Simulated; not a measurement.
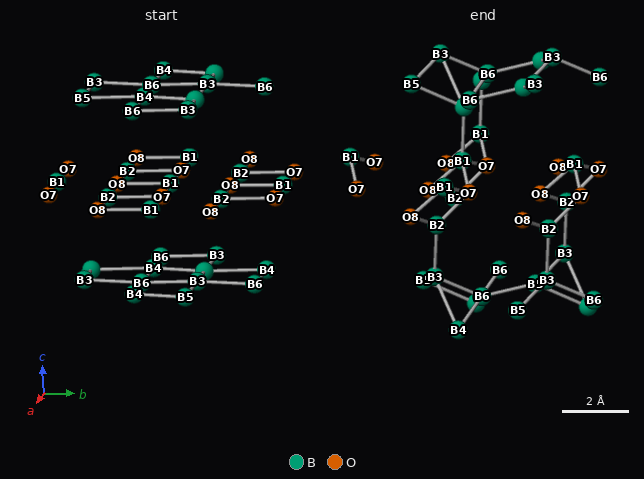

The structure of a crystal of B₃O (built on the TiAl3 (D0_22)_139 type) (coarse preliminary run) before (left) and after (right) a relaxation, at one scale.

A ball-and-stick model of the atoms within 4.2 Å of the atom that moves most (axes of the cell of the calculation, reduced to other axes), seen slightly off an axis. Lengths and directions refer to the drawn axes.

These are results of an electronic-structure code, DFT PBE, scalar-relativistic, plane waves, PAW, not measurements.

The input:
```yaml
crystal:
  lattice:
    - [-2.3479789357, 2.4091881618, 0.0215891722]
    - [2.460292885, 2.521502111, -0.0614135578]
    - [1.2730066901, -1.1570860045, -5.7917736896]
  atoms:
    - { symbol: B, position: [0.5065287539, 0.9719368696, 0.0026584054] }
    - { symbol: B, position: [0.004395521, 0.5088016697, -0.0060156202] }
    - { symbol: B, position: [0.5100455494, 0.2560253798, 0.5098202181] }
    - { symbol: B, position: [0.9825352681, 0.7789302866, 0.5038434915] }
    - { symbol: B, position: [-0.0052593232, 0.2331464881, 0.4934286735] }
    - { symbol: B, position: [0.5058676687, 0.7626307961, 0.4991279084] }
    - { symbol: O, position: [1.013120758, -0.011818873, 0.0033956329] }
    - { symbol: O, position: [0.4827658041, 0.5003473831, -0.0062587095] }
basis:
  ecutwfc: 420
kpoints:
  mp_grid: { grid: [8, 8, 8] }
hamiltonian:
  xc: pbe
scf:
  occupations: { method: gaussian, width: 0.1 }
output:
  forces: true
  stress: true
  eigenvalues: true
relax:
  adjacent_minimum: "off"
  f_tol: 0.015
  max_steps: 120
  cell: { stress_tol: 0.15 }
```

Launched with:
```bash
dft run input.yaml --threads 1 --pin off --max-ram 2560MiB --backend cpu --events-out ev --progress --plain --runs-dir out
```

Describe what moved and what it gained.

Answer. The run was cut off at its time limit before the relaxation converged, so the last structure is only a point on the way. B1 moves most relative to the cell: 1.18 Å roughly along [0 −2 1]. By element the largest moves are B 1.18 Å, O 0.52 Å. The drawn cell changes as follows: a 3.364 → 3.009 Å (−10.6 %), b 3.523 → 3.480 Å (−1.2 %), c 6.002 → 6.588 Å (+9.8 %), α 87.7° → 90.3°, β 74.4° → 81.0°, γ 88.6° → 89.5°; the volume changes by −0.5 %. Some distances before and after: B2–B3 3.083 → 1.782 Å, B1–B4 3.036 → 1.751 Å, B2–O7 1.833 → 2.692 Å, B3–B4 2.293 → 3.098 Å. New near contacts form: B1–B4 (3.04 → 1.75 Å), B2–B3 (3.08 → 1.78 Å). Near contacts open: B3–B6 (1.74 → 2.42 Å), B4–B5 (1.60 → 2.29 Å). Bond angles that change, for instance: B4–B6–B4 175.6° → 123.7°, B5–B3–B5 171.4° → 120.6°, B1–O7–B1 176.1° → 127.2°. The space group stays P1 (No. 1). After 11 geometry steps the energy has fallen by 1317 meV per atom. The largest force component goes from 2.4 to 1.1 eV/Å. Pressure: −1.85 GPa at the start and −4.42 GPa at the end.

The PBE cell relaxation behind this (8 atoms in its input) was stopped at its time limit after 12 min of wall time on one thread of Arm Neoverse V1, with a peak memory of 0.66 GiB. The host was shared, so the time is rough. The program was a development build.
